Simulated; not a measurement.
**Single-point calculation of La2SI4**

La2SI4 (slab, 7 atoms in the cell), computed with DFT, r2SCAN, plane waves, PAW, no spin polarisation (unnamed code).

Figures and captions count atoms from 1; the log counts them from 0 in places.

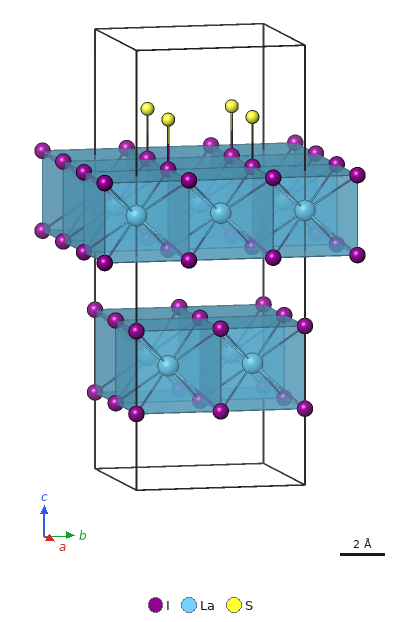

The structure as given in the input (polyhedral view of the 2 × 2 repeat of the cell, with the vacuum cut short, seen slightly off an axis; polyhedra are completed across the faces of the cell). An atom can appear more than once, as a periodic image.

## Summary

| quantity | value |
| --- | --- |
| outcome | converged |
| electrons treated | 56 |
| free energy | −34092.9540 eV |
| Fermi energy | 1.658 eV |
| gap on the k-point mesh | none (metallic) |
| largest force (length of the vector) | 0.234 eV/Å |
| hardware | 4 threads of Arm Neoverse V1, 24 GiB of memory available, shared host |
| wall time | 37 s (CPU time 2.4 min) |
| peak memory | 2.9 GiB |

## Remarks

Settings chosen away from the usual ones: hamiltonian.pseudopotentials set to {"kind": "paw", "source": "jth"}; basis.ecutwfc removed.

## Input file
```yaml
crystal:
  lattice:
    - [3.9599002608, 0.0, 0.0]
    - [0.0, 3.9599002608, 0.0]
    - [0.0, 0.0, 30.1170687652]
  atoms:
    - { symbol: I, position: [0.0, 0.0, 0.2822319817] }
    - { symbol: La, position: [0.5, 0.5, 0.3454017335] }
    - { symbol: I, position: [0.0, 0.0, 0.4085714852] }
    - { symbol: I, position: [0.5, 0.5, 0.5231587925] }
    - { symbol: La, position: [0.0, 0.0, 0.5851407203] }
    - { symbol: I, position: [0.5, 0.5, 0.6453009218] }
    - { symbol: S, position: [0.5, 0.5, 0.7217385532] }
kpoints:
  mp_grid: { grid: [7, 7, 1] }
hamiltonian:
  xc: r2scan
  pseudopotentials: { kind: paw, source: jth }
scf:
  occupations: { method: gaussian, width: 0.1 }
output:
  forces: true
  eigenvalues: true
efield:
  axis: 3
  dipole_correction: true
  ramp_width: 0.04
```

Launch command:
```bash
dft run input.yaml --threads 4 --pin off --max-ram 10240MiB --backend cpu --events-out ev --progress --plain --runs-dir out
```

## What the program printed
```
Warning: [file] the checks of this I dataset prove no rule for summing its radial tables, as where they were carried onto another mesh than they were made on, and Gregory's rule is taken, under which a leading mesh point left out moves its sums only by what lay on the interval it spanned. That does not make them correct, and they differ from Quantum ESPRESSO's on this file; a re-export a fraction of a mesh step off can move them. hamiltonian.pseudopotentials.radial_quadrature: simpson_from_first_knot sums it by `pw.x`'s rule; on a PAW file no value gives `pw.x`'s numbers. What more to know: hamiltonian.pseudopotentials.radial_quadrature, in the input reference
Warning: [file] the checks of this La dataset prove no rule for summing its radial tables, as where they were carried onto another mesh than they were made on, and Gregory's rule is taken, under which a leading mesh point left out moves its sums only by what lay on the interval it spanned. That does not make them correct, and they differ from Quantum ESPRESSO's on this file; a re-export a fraction of a mesh step off can move them. hamiltonian.pseudopotentials.radial_quadrature: simpson_from_first_knot sums it by `pw.x`'s rule; on a PAW file no value gives `pw.x`'s numbers. What more to know: hamiltonian.pseudopotentials.radial_quadrature, in the input reference
Warning: [file] the checks of this S dataset prove no rule for summing its radial tables, as where they were carried onto another mesh than they were made on, and Gregory's rule is taken, under which a leading mesh point left out moves its sums only by what lay on the interval it spanned. That does not make them correct, and they differ from Quantum ESPRESSO's on this file; a re-export a fraction of a mesh step off can move them. hamiltonian.pseudopotentials.radial_quadrature: simpson_from_first_knot sums it by `pw.x`'s rule; on a PAW file no value gives `pw.x`'s numbers. What more to know: hamiltonian.pseudopotentials.radial_quadrature, in the input reference
Engine: dft, aarch64-unknown-linux-gnu
Pseudopotentials: kind: paw
Pseudopotential: I, paw, valence charge 7, recommended cutoff 480 eV (normal), I.paw
Pseudopotential: La, paw, valence charge 11, recommended cutoff 840 eV (normal), La.paw
Pseudopotential: S, paw, valence charge 6, recommended cutoff 780 eV (normal), S.paw
Functional definition: r2SCAN
  parameter k0 = 0.174
  parameter k1 = 0.065
  parameter a1 = 4.9479
  exchange = r2scan_x(k0 = k0, k1 = k1, a1 = a1)
  correlation = r2scan_c
Crystal: 7 atoms, lattice volume = 472.260 Å³
Basis set: ecut = 840 eV, 26179 PW (Γ), exchange–correlation on 160×160×1152 points (64 copies of the dense FFT grid, shifted against one another)
Bands: 35, of which v1, the nominal top of the filled ones, is band 28 counted from 1 (27 counted from 0)
Symmetry: 8 space group operations
Space group: P4mm (ITA 99), of the structure as read, at distance tolerance 7.8e-5 Å
k-points: 10 of 49
Non-local potential: I, projectors of the file, l = 0: 2, l = 1: 2
Non-local potential: La, projectors of the file, l = 0: 2, l = 1: 2, l = 2: 2, l = 3: 2
Non-local potential: S, projectors of the file, l = 0: 2, l = 1: 2
PAW form: soft (Blöchl's): semilocal exchange-correlation on the pseudo side does not see the compensation charge
PAW frozen core: I, regenerated for the run's functional (the file was generated under x = pbe(κ = 0.804, μ = 0.2195149727645171), c = pbe(β = 0.06672455060314922))
PAW frozen core: La, regenerated for the run's functional (the file was generated under x = pbe(κ = 0.804, μ = 0.2195149727645171), c = pbe(β = 0.06672455060314922))
PAW frozen core: S, regenerated for the run's functional (the file was generated under x = pbe(κ = 0.804, μ = 0.2195149727645171), c = pbe(β = 0.06672455060314922))
PAW one-centre angular grid: I, 302 points (default); XC on 160 Gauss nodes
PAW one-centre angular grid: La, 974 points (default); XC on 160 Gauss nodes
PAW one-centre angular grid: S, 302 points (default); XC on 160 Gauss nodes
Initial wavefunctions: pseudopotential atomic-orbital guess
Functional: x = r2scan, c = r2scan; τ floored in thin density (d = 2e-4 eV/Å³)
SCF iter   1: F=—  HF=-34094.017607 eV  |F-HF|=—  |Δ(HF+E_count)|=         —  Δρ=1.90e-2  dr2=7.22e0  dr2_τ=7.07e-2  ethr=3.10e-3  p=-0.000 e·Å  D=-2.36e-7 V/Å  ΔV_dip=0.00 eV  dr2_dipole=2.85e0  V_vac-E_F(+/−)=5.23/5.23 eV  ⟨swp⟩=8.2  Hψ=2337  notcnv=0
efield: sawtooth ramp at fractional position 0.9820 (placed from the atoms, in the widest stretch of the axis that holds none; the zero of the levels goes with the place), width 0.0400; the density the first Hamiltonian is built on has a dipole p = -0.000 e·Å; the dipole correction subtracts the counter field D = -2.36e-7 V/Å, which shifts the + side's vacuum level by +0.00 eV against the − side's; the planar-averaged density in the ramp window peaks in size at 7.2e-7 e/Å³
preconditioner: auto → LDOS  [metal: Δε(μ)=0.050 eV  Ē_g=5.416 eV  σ=0.100 eV  W_gap=0.27  n_scr=62 (ndim 8)  ℏωp=9.7 eV  f_vac=0.448  D(μ)=5.69/eV (n_scr^D=14)  β→1.0]
SCF iter   2: F=—  HF=-34093.016331 eV  |F-HF|=—  |Δ(HF+E_count)|=    1.00e0  Δρ=9.22e-3  dr2=8.78e-1  dr2_τ=5.67e-2  ethr=3.10e-3  p=-0.216 e·Å  D=-8.29e-2 V/Å  ΔV_dip=2.50 eV  dr2_dipole=8.68e-2  V_vac-E_F(+/−)=5.65/3.15 eV  ⟨swp⟩=5.6  Hψ=969  notcnv=0  defer=18
SCF iter   3: F=—  HF=-34092.970076 eV  |F-HF|=—  |Δ(HF+E_count)|=   4.63e-2  Δρ=3.46e-3  dr2=3.33e-1  dr2_τ=2.01e-3  ethr=1.57e-3  p=-0.152 e·Å  D=-5.83e-2 V/Å  ΔV_dip=1.76 eV  dr2_dipole=2.40e-2  V_vac-E_F(+/−)=5.73/3.97 eV  ⟨swp⟩=4.0  Hψ=745  notcnv=0  defer=19
SCF iter   4: F=—  HF=-34092.949291 eV  |F-HF|=—  |Δ(HF+E_count)|=   2.08e-2  Δρ=1.12e-3  dr2=1.90e-2  dr2_τ=1.06e-3  ethr=5.95e-4  p=-0.187 e·Å  D=-7.17e-2 V/Å  ΔV_dip=2.16 eV  dr2_dipole=2.42e-3  V_vac-E_F(+/−)=5.95/3.79 eV  ⟨swp⟩=4.8  Hψ=556  notcnv=0  defer=20
SCF iter   5: F=—  HF=-34092.951026 eV  |F-HF|=—  |Δ(HF+E_count)|=   1.73e-3  Δρ=7.18e-4  dr2=2.55e-2  dr2_τ=9.63e-5  ethr=3.39e-5  p=-0.190 e·Å  D=-7.30e-2 V/Å  ΔV_dip=2.20 eV  dr2_dipole=1.39e-2  V_vac-E_F(+/−)=5.98/3.79 eV  ⟨swp⟩=3.0  Hψ=738  notcnv=0  defer=17
SCF iter   6: F=—  HF=-34092.952476 eV  |F-HF|=—  |Δ(HF+E_count)|=   1.45e-3  Δρ=3.72e-4  dr2=1.22e-3  dr2_τ=4.14e-5  ethr=3.39e-5  p=-0.190 e·Å  D=-7.29e-2 V/Å  ΔV_dip=2.20 eV  dr2_dipole=5.61e-5  V_vac-E_F(+/−)=5.98/3.79 eV  ⟨swp⟩=1.0  Hψ=333  notcnv=0  defer=17
SCF iter   7: F=—  HF=-34092.953539 eV  |F-HF|=—  |Δ(HF+E_count)|=   1.06e-3  Δρ=1.97e-4  dr2=1.41e-3  dr2_τ=7.09e-6  ethr=2.17e-6  p=-0.190 e·Å  D=-7.29e-2 V/Å  ΔV_dip=2.19 eV  dr2_dipole=9.05e-4  V_vac-E_F(+/−)=5.99/3.80 eV  ⟨swp⟩=2.1  Hψ=592  notcnv=0  defer=17
SCF iter   8: F=—  HF=-34092.953867 eV  |F-HF|=—  |Δ(HF+E_count)|=   3.27e-4  Δρ=6.97e-5  dr2=6.44e-5  dr2_τ=1.47e-6  ethr=2.17e-6  p=-0.189 e·Å  D=-7.24e-2 V/Å  ΔV_dip=2.18 eV  dr2_dipole=1.19e-5  V_vac-E_F(+/−)=5.99/3.81 eV  ⟨swp⟩=1.7  Hψ=357  notcnv=0  defer=17
SCF iter   9: F=—  HF=-34092.953957 eV  |F-HF|=—  |Δ(HF+E_count)|=   9.04e-5  Δρ=2.75e-5  dr2=4.40e-6  dr2_τ=1.63e-7  ethr=1.15e-7  p=-0.189 e·Å  D=-7.23e-2 V/Å  ΔV_dip=2.18 eV  dr2_dipole=5.91e-7  V_vac-E_F(+/−)=5.99/3.81 eV  ⟨swp⟩=2.7  Hψ=642  notcnv=0  defer=17
SCF iter  10: F=—  HF=-34092.953970 eV  |F-HF|=—  |Δ(HF+E_count)|=   1.25e-5  Δρ=1.05e-5  dr2=3.91e-6  dr2_τ=1.82e-8  ethr=7.86e-9  p=-0.189 e·Å  D=-7.23e-2 V/Å  ΔV_dip=2.18 eV  dr2_dipole=1.99e-6  V_vac-E_F(+/−)=5.99/3.81 eV  ⟨swp⟩=2.8  Hψ=653  notcnv=0  defer=16
SCF iter  11: F=—  HF=-34092.953971 eV  |F-HF|=—  |Δ(HF+E_count)|=   1.39e-6  Δρ=5.92e-6  dr2=2.03e-6  dr2_τ=7.11e-9  ethr=6.98e-9  p=-0.189 e·Å  D=-7.23e-2 V/Å  ΔV_dip=2.18 eV  dr2_dipole=3.82e-7  V_vac-E_F(+/−)=5.99/3.81 eV  ⟨swp⟩=2.1  Hψ=460  notcnv=0  defer=16
SCF iter  12: F=—  HF=-34092.953971 eV  |F-HF|=—  |Δ(HF+E_count)|=   1.44e-7  Δρ=2.59e-6  dr2=4.66e-7  dr2_τ=6.30e-10  ethr=3.62e-9  p=-0.189 e·Å  D=-7.23e-2 V/Å  ΔV_dip=2.18 eV  dr2_dipole=7.91e-8  V_vac-E_F(+/−)=5.99/3.81 eV  ⟨swp⟩=1.7  Hψ=346  notcnv=0  defer=16
SCF iter  13: F=-34092.953971 eV  HF=-34092.953971 eV  |F-HF|=2.43e-8  |Δ(HF+E_count)|=   9.61e-9  Δρ=8.68e-7  dr2=1.91e-8  dr2_τ=4.37e-10  ethr=1.79e-10  p=-0.189 e·Å  D=-7.23e-2 V/Å  ΔV_dip=2.18 eV  dr2_dipole=9.65e-9  V_vac-E_F(+/−)=5.99/3.81 eV  ⟨swp⟩=20.5  Hψ=2685  notcnv=0
SCF 1 converged in 13 iterations: F = -34092.953971 eV  dr2 = 1.91e-8
  greatest PAW one-centre occupation: 0.960 electrons in one spin orbital (limit 2), on the La atom at site 1 (counted from 0), in its partial waves of l = 0
```

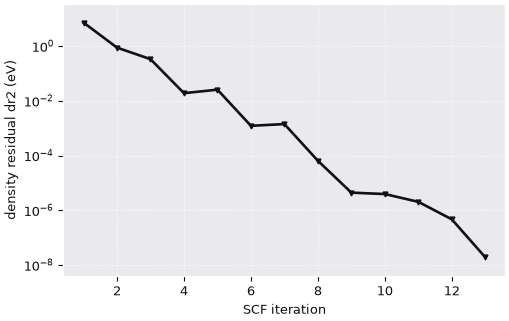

Convergence of the self-consistent field: density residual dr2 against the SCF iteration. The residual falls almost steadily, with no more than small rises.

```
SCF converged after 13 iterations
Free energy (F): -34092.953971 eV
Harris-Foulkes:  -34092.953971 eV  (|F-HF|=2.43e-8)
Internal energy: -34092.917957 eV  (E = F + TS)
E sigma→0 (E₀):  -34092.935964 eV
Entropy (-TS):   -0.036014 eV (-5.145 meV/atom)
Fermi energy:    1.658344 eV
Dipole field:    D = -0.072402 V/Å  (p = -0.188961 e·Å, saw-weighted, corrected)
Work function:   Φ+ = 5.9873 eV   Φ− = 3.8068 eV
Levels:          The Fermi level and band energies are counted from a zero that moves with the ramp; work functions are not
--- Per-component energies (eV) ---
  E_band       = -523.650556
  E_kinetic    = 1021.848143
  E_local      = -23184.791665  (includes V_loc(G=0)·N_el)
  E_nonlocal   = -353.277325
  E_hartree    = 11455.281434
  E_xc         = -1073.104074
  E_vxc        = -1063.078775  (∫ρ·V_xc dr)
  E_paw        = -30490.299484  (= ΣΔE_a)
  E_vpaw       = 100.802910  (= ΣTr[D̂ρ^β])
  E_aug_tail   = 0.000029  (compensation charges beyond the density's cutoff)
  E_vtau       = 45.412644  (kinetic-family band-sum trace: ∫τ·v_τ [+ j·A + Jᵃ·Aᵃ] dr)
  E_efield     = 0.006841  (sawtooth field / dipole correction)
  E_vefield    = -1.141866  (∫n·V_field dr)
  E_ewald      = 8531.444631
  E_core_change = -0.026486  (= ΣΔE_core)
  E_smearing   = -0.036014  (= −TS)
  E_closure    = 0.000000  (closes the sum)
  Σ components = -34092.953971   (vs F -34092.953971, Δ=0.00e0)
--- Forces (eV/Å), atoms counted from 1 ---
  atom   1  I     -0.00000000     0.00000000    -0.01559917
  atom   2  La     0.00000000     0.00000000     0.00115236
  atom   3  I     -0.00000000     0.00000000     0.02112654
  atom   4  I      0.00000000     0.00000000    -0.04767523
  atom   5  La     0.00000000     0.00000000     0.03499859
  atom   6  I     -0.00000000     0.00000000    -0.22760650
  atom   7  S      0.00000000     0.00000000     0.23361058
  max |Σ_I F_I| component: 7.16e-6 eV/Å
--- Band table (eV; the first three rows and the last of 10) ---
  k-point 0: bands = ["-33.3586", "-33.2568", "-16.9287", "-16.9248", "-16.3632", "-16.3632", "-16.3230", "-16.3230", "-14.5981", "-13.2948", "-13.1010", "-12.6522", "-10.1706", "-4.6189", "-3.9976", "-2.7694", "-2.5376", "-2.5376", "-1.8744", "-1.8744", "-1.7995", "-1.7241", "-1.7241", "-1.4720", "-1.4720", "0.1913", "0.3683", "1.5100", "1.5354", "1.5354", "2.4214", "2.6522", "2.7401", "2.9605", "2.9605"]
  k-point 1: bands = ["-33.3512", "-33.2490", "-16.8896", "-16.8813", "-16.5092", "-16.5017", "-16.3519", "-16.3103", "-14.5031", "-13.1673", "-13.0372", "-12.6587", "-10.1330", "-4.4912", "-3.8529", "-3.0436", "-2.7930", "-2.5102", "-2.4194", "-2.2363", "-2.1379", "-1.8549", "-1.7188", "-1.6533", "-1.5336", "0.5788", "0.8154", "1.2787", "1.5335", "1.6767", "2.4771", "2.7600", "2.8705", "2.9243", "2.9637"]
  k-point 2: bands = ["-33.3344", "-33.2313", "-16.8562", "-16.8054", "-16.8040", "-16.7571", "-16.3264", "-16.2815", "-14.3601", "-12.9646", "-12.8103", "-12.6774", "-10.0442", "-4.2877", "-3.9252", "-3.6512", "-3.4355", "-3.1200", "-3.0054", "-2.5127", "-2.4465", "-1.8129", "-1.7840", "-1.6734", "-1.4319", "0.4572", "1.3004", "1.4043", "1.5436", "2.2606", "2.5647", "2.7990", "2.8350", "2.8721", "2.9856"]
  k-point 9: bands = ["-33.2856", "-33.1804", "-16.8080", "-16.7960", "-16.7888", "-16.7665", "-16.6526", "-16.5770", "-14.2614", "-12.7247", "-12.6537", "-12.3570", "-9.8815", "-4.3723", "-4.3231", "-4.2110", "-3.8703", "-3.7872", "-3.6385", "-3.5521", "-3.4664", "-3.1679", "-3.1223", "-2.2637", "-1.4584", "0.4203", "0.4378", "2.5078", "2.5571", "2.8041", "2.8157", "2.8189", "2.9395", "2.9472", "3.0109"]
```

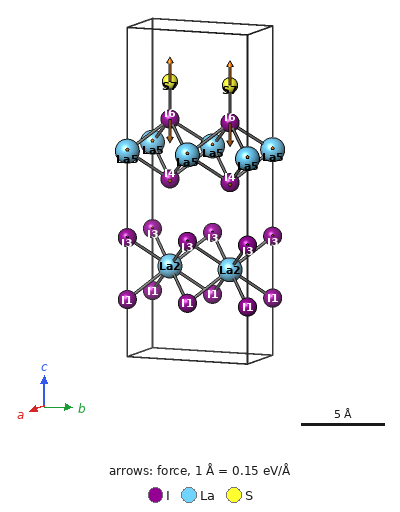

Forces on the atoms as orange arrows (ball-and-stick view of the 1 × 2 repeat of the cell, with the vacuum cut short, seen slightly off an axis; atoms are numbered from 1 in the order of the input); the smallest are left out. The largest act on S7 (0.23 eV/Å); I6 (0.23 eV/Å). The geometry is not a stationary point of this energy.

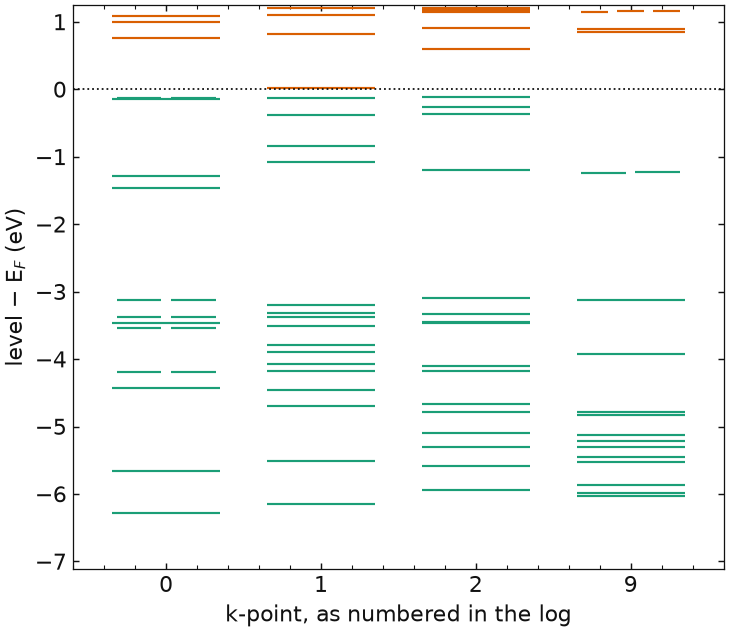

Kohn–Sham levels near the Fermi level (dotted) at the few k-points that the log prints; levels within 0.02 eV of each other stand side by side. The system is metallic on the full mesh.
